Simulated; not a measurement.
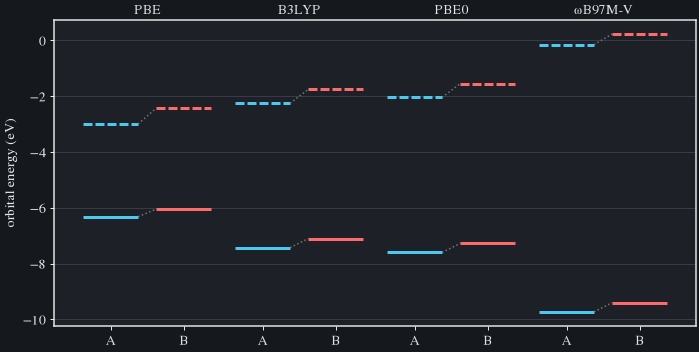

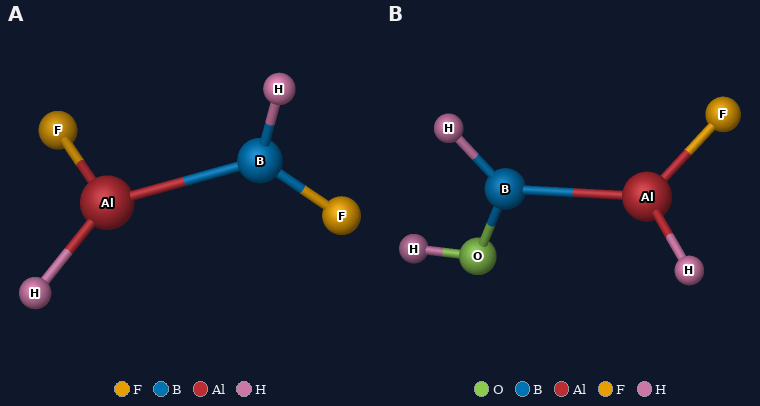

One change: A, AlBH₂F₂ (SMILES F[BH][AlH][F]), becomes B, AlBH₃OF (SMILES O[BH][AlH][F]). F on B is replaced by OH. HOMO (solid) and LUMO (dashed) computed in def2-TZVPP at PBE0-D4/def2-TZVP geometries, both minima by their frequencies, gas phase. Empty levels above zero depend strongly on the basis.

Question: What does the change do to HOMO and LUMO?

Answer: PBE: the HOMO rises by 0.27 eV, the LUMO rises by 0.57 eV, and the separation goes from 3.32 to 3.62 eV. B3LYP: the HOMO rises by 0.32 eV, the LUMO rises by 0.50 eV, and the separation goes from 5.18 to 5.35 eV. PBE0: the HOMO rises by 0.33 eV, the LUMO rises by 0.50 eV, and the separation goes from 5.56 to 5.73 eV. ωB97M-V: the HOMO rises by 0.33 eV, the LUMO rises by 0.38 eV, and the separation goes from 9.58 to 9.63 eV.

Question: Do the functionals agree on the effect?

Answer: They agree on the direction for both levels; the HOMO shift lies between 0.27 and 0.33 eV and the LUMO shift between 0.38 and 0.57 eV, while the separations themselves differ by up to 6.3 eV between functionals.

Caveats: one conformer of each flexible molecule.
